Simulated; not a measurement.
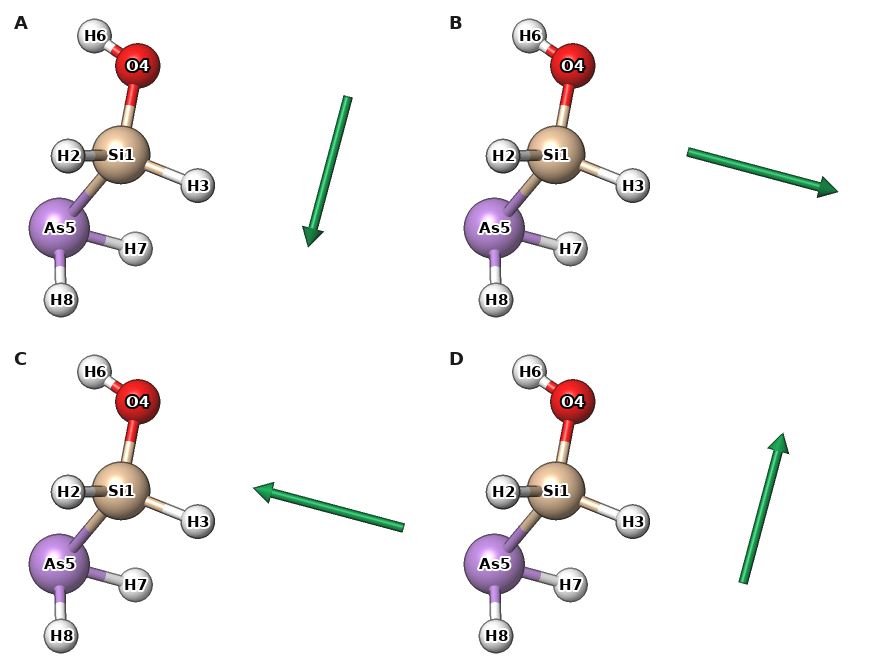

The same molecule four times, each with an arrow. Computed geometry: PBE0-D4/def2-TZVP optimisation. Properties computed with RKS PBE0-D4/def2-TZVP.

### Which arrow points along the dipole moment, from the negative to the positive end?

C. The dipole moment is 0.85 D; it points from the side of H3 to the side of H2, H6 (the outermost atoms at the two ends).

Cost: the PBE0-D4/def2-TZVP relaxation behind this (8 atoms in its input) took 15 s (wall time) on 4 threads of Arm Neoverse V1. The host was shared with other jobs. The program was a development build.
